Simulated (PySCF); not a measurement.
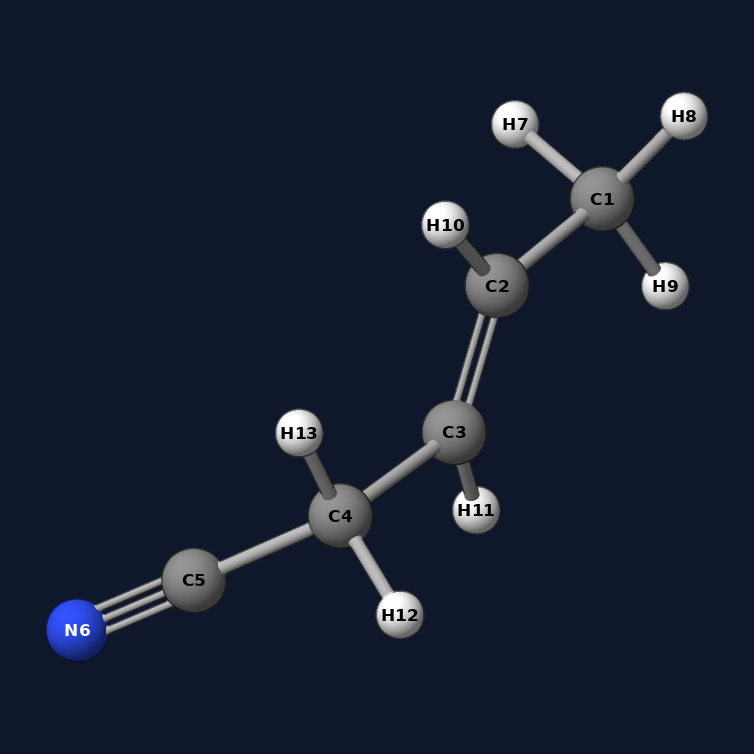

The questions are on isotropic NMR shieldings of the H atoms. Geometry: a distorted geometry made from a computed GFN2-xTB structure, not a minimum. Level of theory: GIAO PBE0/pcSseg-1 NMR shielding, non-relativistic, gas phase (PySCF 2.14.0).

Question: Which H atom is the most shielded (lowest chemical shift)?

Answer: H13 (29.73 ppm).

Question: Which H atom is the least shielded (highest chemical shift)?

Answer: H10 (26.24 ppm).

Question: How wide is the range of H shifts?

Answer: 3.49 ppm.

Give the isotropic NMR shieldings of the H atoms atom by atom.

```json
{"atom": "H7", "σ (ppm)": "27.79"}
{"atom": "H8", "σ (ppm)": "28.95"}
{"atom": "H9", "σ (ppm)": "28.51"}
{"atom": "H10", "σ (ppm)": "26.24"}
{"atom": "H11", "σ (ppm)": "26.82"}
{"atom": "H12", "σ (ppm)": "28.57"}
{"atom": "H13", "σ (ppm)": "29.73"}
```

Timing: the PBE0/pcSseg-1 NMR shielding run behind this (13 atoms in its input) took 11 s (wall time) on one thread (processor not recorded).
